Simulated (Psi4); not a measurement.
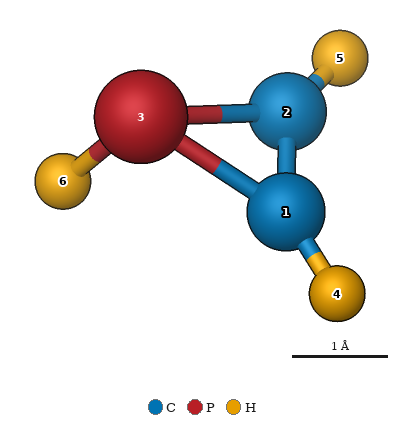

**Figure 1.** The structure as given in the input (ball-and-stick view, seen at a tilt; atoms are numbered from 1 in the order of the input). Bond lengths as drawn: C–C 1.30 Å, C–H 1.07 Å, C–P 1.84 Å and H–P 1.42 Å.

**Single-point calculation of C2H3P (part 1 of 2)**

C2H3P, multiplicity 3, computed with B2PLYP/def2-QZVPD, UKS (Psi4 1.11).

The geometry is that of the parent species in another charge or spin state. The geometry comes from this level: GFN2-xTB.

Log
```
Psi4 1.11 release

   => Loading Basis Set <=

    Name: DEF2-QZVPD
    Role: ORBITAL
    Keyword: BASIS

         ---------------------------------------------------------
                                   SCF
                              UKS Reference
                        1 Threads,   1525 MiB Core
         ---------------------------------------------------------

  ==> Geometry <==

    Molecular point group: c1
    Full point group: C1

    Geometry (in Angstrom), charge = 0, multiplicity = 3:

       Center              X                  Y                   Z               Mass
    ------------   -----------------  -----------------  -----------------  -----------------
         C           -0.964172893933    -0.236983041140    -0.554750618038    12.000000000000
         C           -0.000652893933     0.512806958860    -1.015080618038    12.000000000000
         P            0.426677106067    -0.151523041140     0.646269381962    30.973761998420
         H           -1.919832893933    -0.666163041140    -0.755290618038     1.007825032230
         H            0.347697106067     1.097466958860    -1.836270618038     1.007825032230
         H           -0.053032893933     0.941306958860     1.421299381962     1.007825032230

  Running in c1 symmetry.

  Rotational constants: A =      0.99881  B =      0.35289  C =      0.27719 [cm^-1]
  Rotational constants: A =  29943.45257  B =  10579.42663  C =   8309.96390 [MHz]
  Nuclear repulsion =   89.480762146883166

  Charge       = 0
  Multiplicity = 3
  Electrons    = 30
  Nalpha       = 16
  Nbeta        = 14

  ==> Algorithm <==

  SCF Algorithm Type is DF.
  DIIS enabled.
  MOM disabled.
  Fractional occupation disabled.
  Guess Type is SAD.
  Energy threshold   = 1.00e-06
  Density threshold  = 1.00e-06
  Integral threshold = 1.00e-12

  ==> Primary Basis <==

  Basis Set: DEF2-QZVPD
    Blend: DEF2-QZVPD
    Number of shells: 95
    Number of basis functions: 301
    Number of Cartesian functions: 365
    Spherical Harmonics?: true
    Max angular momentum: 4

  ==> DFT Potential <==

   => LibXC <=

    Version 7.1.2

   => Composite Functional: B2PLYP <=

    B2PLYP Double Hybrid Exchange-Correlation Functional

    Deriv               =              1
    GGA                 =           TRUE
    Meta                =          FALSE

    Exchange Hybrid     =           TRUE
    MP2 Hybrid          =           TRUE

   => Exchange Functionals <=

    0.4700     XC_GGA_X_B88

   => Exact (HF) Exchange <=

    0.5300               HF

   => Correlation Functionals <=

    0.7300     XC_GGA_C_LYP

   => MP2 Correlation <=

    0.2700       MP2

   => LibXC Density Thresholds  <==

    XC_GGA_C_LYP:  1.00E-14
    XC_GGA_X_B88:  1.00E-15

   => Molecular Quadrature <=

    Radial Scheme          =       TREUTLER
    Pruning Scheme         =           NONE
    Nuclear Scheme         =       TREUTLER

    Blocking Scheme        =         OCTREE
    BS radius alpha        =              1
    Pruning alpha          =              1
    Radial Points          =             99
    Spherical Points       =            590
    Total Points           =         337911
    Total Blocks           =           2489
    Max Points             =            256
    Max Functions          =            298
    Weights Tolerance      =       1.00E-15

   => Loading Basis Set <=

    Name: (DEF2-QZVPD AUX)
    Role: JKFIT
    Keyword: DF_BASIS_SCF

  ==> Integral Setup <==

  DFHelper Memory: AOs need 0.240 GiB; user supplied 0.240 GiB.
  SCF_SUBTYPE=INCORE selected. In-core MEM_DF algorithm will be used.
  Using in-core AOs.

  ==> MemDFJK: Density-Fitted J/K Matrices <==

    J tasked:                   Yes
    K tasked:                   Yes
    wK tasked:                   No
    Memory [MiB]:               245
    Algorithm:                 Core
    Schwarz Cutoff:           1E-12
    Mask sparsity (%):       1.6468
    Fitting Condition:        1E-10

   => Auxiliary Basis Set <=

  Basis Set: (DEF2-QZVPD AUX)
    Blend: DEF2-UNIVERSAL-JKFIT
    Number of shells: 106
    Number of basis functions: 332
    Number of Cartesian functions: 393
    Spherical Harmonics?: true
    Max angular momentum: 4

  Cached 33.3% of DFT collocation blocks in 0.769 [GiB].

  Minimum eigenvalue in the overlap matrix is 4.0658191949E-07.
  Reciprocal condition number of the overlap matrix is 3.6629056707E-08.
    Using symmetric orthogonalization.

  ==> Pre-Iterations <==

  SCF Guess: Superposition of Atomic Densities via on-the-fly atomic UHF (no occupation information).

   -------------------------
    Irrep   Nso     Nmo
   -------------------------
     A        301     301
   -------------------------
    Total     301     301
   -------------------------

  ==> Iterations <==

                           Total Energy        Delta E     RMS |[F,P]|

   @DF-UKS iter SAD:  -418.53834917661015   -4.18538e+02   0.00000e+00
   @DF-UKS iter   1:  -418.42286912320679    1.15480e-01   2.90585e-03 DIIS/ADIIS
   @DF-UKS iter   2:  -417.36429216259165    1.05858e+00   4.75499e-03 DIIS/ADIIS
   @DF-UKS iter   3:  -418.81509566376855   -1.45080e+00   5.79769e-04 DIIS/ADIIS
   @DF-UKS iter   4:  -418.83979972822283   -2.47041e-02   1.98038e-04 DIIS/ADIIS
   @DF-UKS iter   5:  -418.84296913350806   -3.16941e-03   1.11151e-04 DIIS/ADIIS
   @DF-UKS iter   6:  -418.84460381519136   -1.63468e-03   7.27899e-05 DIIS
   @DF-UKS iter   7:  -418.84585411959000   -1.25030e-03   2.83651e-05 DIIS
   @DF-UKS iter   8:  -418.84633252012048   -4.78401e-04   1.37312e-05 DIIS
   @DF-UKS iter   9:  -418.84644640533537   -1.13885e-04   8.60931e-06 DIIS
   @DF-UKS iter  10:  -418.84647346125746   -2.70559e-05   5.10198e-06 DIIS
   @DF-UKS iter  11:  -418.84648265754032   -9.19628e-06   1.65665e-06 DIIS
   @DF-UKS iter  12:  -418.84648423406708   -1.57653e-06   8.15062e-07 DIIS
   @DF-UKS iter  13:  -418.84648463701836   -4.02951e-07   3.84419e-07 DIIS
  Energy and wave function converged.

  ==> Post-Iterations <==

   Electrons on quadrature grid:
      Nalpha   =   16.0000003340 ; deviation = 3.340e-07
      Nbeta    =   14.0000003109 ; deviation = 3.109e-07
      Ntotal   =   30.0000006450 ; deviation = 6.450e-07

   @Spin Contamination Metric:   2.364228549E-02
   @S^2 Expected:                2.000000000E+00
   @S^2 Observed:                2.023642285E+00
   @S   Expected:                1.000000000E+00
   @S   Observed:                1.000000000E+00

    Orbital Energies [Eh]
    ---------------------

    Alpha Occupied:

       1A    -78.285626     2A    -10.640083     3A    -10.638675
       4A     -6.956836     5A     -5.007942     6A     -5.006540
       7A     -5.005233     8A     -0.980053     9A     -0.681612
      10A     -0.669455    11A     -0.570651    12A     -0.489007
      13A     -0.410960    14A     -0.337227    15A     -0.336368
      16A     -0.168329

    Alpha Virtual:

      17A      0.019724    18A      0.028757    19A      0.036585
      20A      0.066089    21A      0.070100    22A      0.101170
      23A      0.117398    24A      0.132122    25A      0.133646
      26A      0.137301    27A      0.146424    28A      0.147913
      29A      0.178118    30A      0.183694    31A      0.190364
      32A      0.194471    33A      0.196438    34A      0.211460
      35A      0.229870    36A      0.231683    37A      0.250442
      38A      0.281477    39A      0.283697    40A      0.291367
      41A      0.296253    42A      0.311536    43A      0.318199
      44A      0.322667    45A      0.342016    46A      0.349130
      47A      0.351506    48A      0.365001    49A      0.367342
      50A      0.377213    51A      0.394986    52A      0.407765
      53A      0.415995    54A      0.425386    55A      0.435259
      56A      0.459798    57A      0.472132    58A      0.485778
      59A      0.494355    60A      0.506118    61A      0.515904
      62A      0.546872    63A      0.551264    64A      0.570442
      65A      0.597655    66A      0.630958    67A      0.648814
      68A      0.652222    69A      0.702773    70A      0.716577
      71A      0.742747    72A      0.751840    73A      0.775974
      74A      0.810085    75A      0.839490    76A      0.863934
      77A      0.882439    78A      0.891405    79A      0.892323
      80A      0.910260    81A      0.927584    82A      0.936384
      83A      0.964500    84A      0.969553    85A      0.978247
      86A      1.014735    87A      1.048951    88A      1.063165
      89A      1.078497    90A      1.081491    91A      1.173126
      92A      1.183033    93A      1.193316    94A      1.196168
      95A      1.198519    96A      1.237723    97A      1.239495
      98A      1.286074    99A      1.290143   100A      1.303840
     101A      1.311526   102A      1.372328   103A      1.381216
     104A      1.410676   105A      1.459430   106A      1.473364
     107A      1.519171   108A      1.539924   109A      1.550281
     110A      1.578792   111A      1.675860   112A      1.720325
     113A      1.809883   114A      1.846096   115A      1.933978
     116A      1.958268   117A      1.989663   118A      2.001117
     119A      2.017467   120A      2.080089   121A      2.087103
     122A      2.111384   123A      2.125247   124A      2.141391
     125A      2.196686   126A      2.199719   127A      2.215673
     128A      2.216177   129A      2.253481   130A      2.293459
     131A      2.330671   132A      2.367008   133A      2.367821
     134A      2.423198   135A      2.452496   136A      2.477625
     137A      2.482230   138A      2.498437   139A      2.521591
     140A      2.572653   141A      2.579624   142A      2.583786
     143A      2.608809   144A      2.617336   145A      2.629814
     146A      2.698818   147A      2.705107   148A      2.738751
     149A      2.744830   150A      2.767876   151A      2.792773
     152A      2.819578   153A      2.820271   154A      2.835887
     155A      2.860340   156A      2.901487   157A      2.927199
     158A      2.932664   159A      2.989440   160A      2.992563
     161A      3.045978   162A      3.059901   163A      3.099893
     164A      3.128051   165A      3.138277   166A      3.212304
     167A      3.252586   168A      3.287305   169A      3.410183
     170A      3.410749   171A      3.457636   172A      3.527821
     173A      3.536144   174A      3.548861   175A      3.569524
     176A      3.614640   177A      3.648353   178A      3.691202
     179A      3.712994   180A      3.800243   181A      3.805906
     182A      3.914930   183A      4.023771   184A      4.097914
     185A      4.309124   186A      4.309358   187A      4.399126
     188A      4.421884   189A      4.513877   190A      4.720479
     191A      4.801086   192A      4.840934   193A      4.878337
     194A      4.977429   195A      5.116720   196A      5.143870
     197A      5.190432   198A      5.267522   199A      5.312661
     200A      5.335005   201A      5.349116   202A      5.492211
     203A      5.596179   204A      5.777280   205A      5.832273
     206A      5.854765   207A      5.863959   208A      5.880780
     209A      5.901880   210A      5.946588   211A      5.962991
     212A      6.048176   213A      6.075828   214A      6.112509
     215A      6.164710   216A      6.203458   217A      6.228681
     218A      6.275793   219A      6.305673   220A      6.306781
     221A      6.348598   222A      6.360072   223A      6.363032
     224A      6.407820   225A      6.420349   226A      6.470332
     227A      6.497439   228A      6.548029   229A      6.555727
     230A      6.561604   231A      6.572969   232A      6.627723
     233A      6.682406   234A      6.708895   235A      6.796777
     236A      6.800327   237A      6.890370   238A      6.908800
     239A      6.912647   240A      7.136706   241A      7.178490
     242A      7.226807   243A      7.305126   244A      7.346152
     245A      7.518085   246A      7.568069   247A      7.648113
     248A      7.656558   249A      7.686799   250A      7.737343
     251A      7.770666   252A      7.792743   253A      7.809965
     254A      7.838329   255A      7.877817   256A      7.919196
     257A      7.995869   258A      8.036275   259A      8.092861
     260A      8.116611   261A      8.126927   262A      8.156673
     263A      8.196456   264A      8.242259   265A      8.259292
     266A      8.300285   267A      8.347299   268A      8.434108
     269A      8.516496   270A      8.575604   271A      8.580135
     272A      8.707456   273A      8.804104   274A      8.866282
     275A      8.909112   276A      8.996917   277A      9.079063
     278A      9.098458   279A      9.150441   280A      9.471398
     281A      9.704416   282A     10.064323   283A     10.125577
     284A     10.214636   285A     10.647535   286A     10.944868
     287A     10.948366   288A     11.012329   289A     11.651782
     290A     12.958074   291A     13.296513   292A     18.406139
     293A     18.569681   294A     19.124659   295A     21.016299
     296A     28.904831   297A     30.170237   298A     71.483218
     299A    148.544312   300A    149.899160   301A    383.762203

    Beta Occupied:

       1A    -78.285446     2A    -10.624037     3A    -10.622654
       4A     -6.956391     5A     -5.008156     6A     -5.006439
       7A     -5.004594     8A     -0.929897     9A     -0.658853
      10A     -0.624477    11A     -0.553454    12A     -0.422957
      13A     -0.346750    14A     -0.328286

    Beta Virtual:
```

Time and hardware: the Psi4 run behind this (6 atoms in its input) took 1.7 min (wall time) on one thread of Intel Xeon Platinum 8488C (Sapphire Rapids). Command: `psi4 -i input.in -o input.out -n 1`. The host was shared with other jobs.
